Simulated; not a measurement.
# CAuCl$_{3}$: what the fields show

Input file:

```
crystal:
  periodic: [false, false, false]
  atoms:
    - {symbol: C, position_ang: [0.134363, 0.721061, 0.151266]}
    - {symbol: Au, position_ang: [-0.448630, -1.102802, 0.074324]}
    - {symbol: Cl, position_ang: [-1.137971, -3.259587, -0.016419]}
    - {symbol: Cl, position_ang: [1.199707, 1.426801, -0.984199]}
    - {symbol: Cl, position_ang: [-0.353008, 1.823826, 1.363188]}
basis:
  gaussian:
    orbitals: def2-TZVPD
total_charge: 0
hamiltonian:
  xc: {name: PBE0}
output:
  forces: true
  orbitals: {seedname: orbitals}
```

Run with:

```sh
dft run input.yaml --threads 1 --pin off --max-ram 2610MiB --events-out events.jsonl --progress --plain --runs-dir runs
```

Geometry: r2SCAN-D4/def2-SVP; core potentials replace the inner electrons of Au.

All numbers below come from isolated molecule in a Gaussian basis; Kohn-Sham density functional theory, functional PBE0.

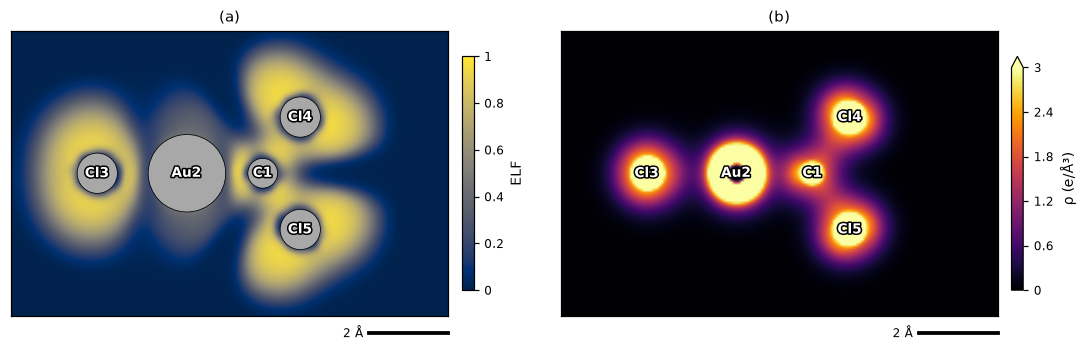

Figure 1. (a) ELF; (b) electron density on the molecular plane. Grey discs cover the atomic cores in the ELF map.

> Read the bonding off the picture.

- The section cuts through C, Au and Cl sites.
- C–Cl (1.71 Å): ρ is about 1.5 e/Å³ halfway; the ELF peaks at about 0.90 between the atoms: localised, covalent bonding.
- C–Au (1.92 Å): the density is about 1.3 e/Å³ at the midpoint; the ELF peaks at about 0.90 in the valence shell of C, 0.6 Å from its nucleus, and is about 0.30 at the midpoint.
- Au–Cl (2.27 Å): ρ is about 0.74 e/Å³ halfway; the ELF peaks at about 0.85 in the valence shell of Cl, 0.8 Å from its nucleus, and is about 0.35 at the midpoint.
- The ELF also peaks beside Cl5 and Cl4, away from the bonds: lone-pair regions.

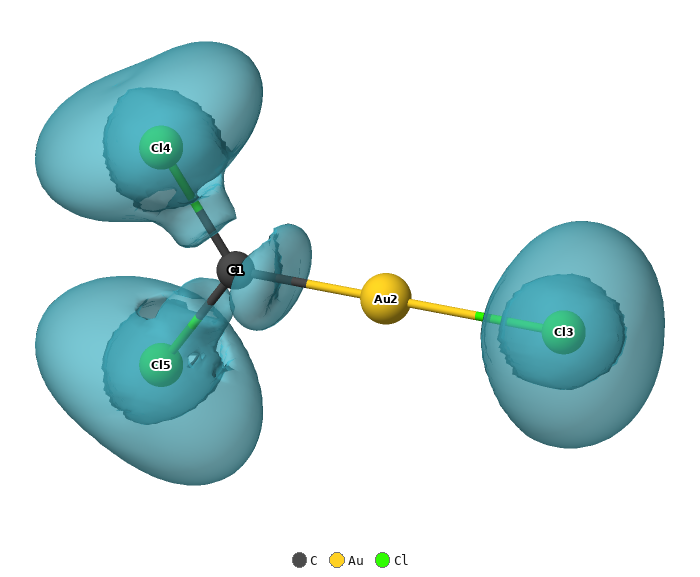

Figure 2. Isosurface of the ELF at 0.75 (cyan), seen at a tilt. Core shells and regions of very low density are left out.

> What do the ELF domains correspond to?

At this value the surface marks out one lobe of the valence shell of C pointing towards Au (polar bonds), two regions on Cl in which the atom's valence shell and bonds are merged and one region wrapped around Cl (its valence shell).

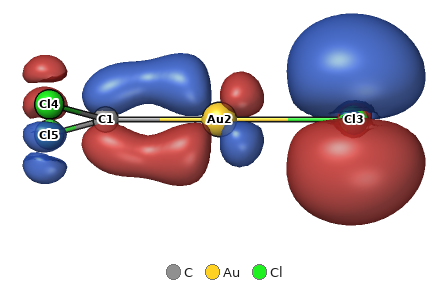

Figure 3. The HOMO−1 at ±0.1 Å⁻³ᐟ² (blue and red are the two phases), seen from one side.

> Describe this orbital and give its energy.

It lies mainly on Cl3 (about 80 %) and Au2 (about 15 %); it changes sign across the molecular plane (π type). Its energy is −8.02 eV.

The run behind this (5 atoms in its input) took 34 s on one thread of Intel Xeon at 2.5 GHz (Skylake/Cascade Lake). The host was shared, and the program was a development build.
